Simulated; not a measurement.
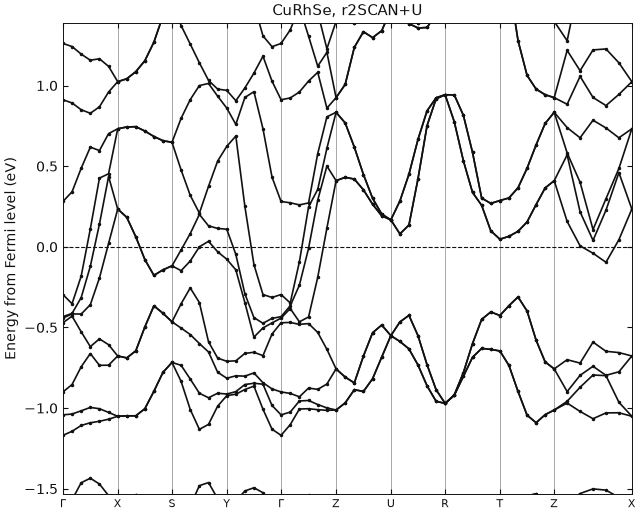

Band structure. Energies are counted from the Fermi level. The path runs straight from each named point to the next. The path has few k points, so lines between them are rough.

Which Bravais lattice do the labels of the path belong to?

Answer. A primitive orthorhombic lattice: the path Γ–X–S–Y–Γ–Z–U–R–T–Z–X runs through the special points of its Brillouin zone.

The material is CuRhSe, space group Pca2_1 (No. 29), 12 atoms in the cell, cell charge −2 e; a = 5.75 Å, b = 5.81 Å, c = 5.73 Å, α = 90.00°, β = 90.00°, γ = 90.00°.

Level of theory: DFT with r2SCAN, PAW plane waves, Ueff = 2.34 eV on Rh d, no spin polarisation, 6×6×6 k mesh.

Is there a gap at the Fermi level?

Answer. A metal: bands cross the Fermi level along this path.

The structure was built from a prototype or by substitution, so it need not be a known phase. The atoms aren't at rest in this cell (largest force 0.9 eV/Å), so the relaxed material can differ. The cell carries a charge of -2 e on a uniform background.

Timing: the run behind this (12 atoms in its input) took 12 min on one thread (processor not recorded). The program was a development build.
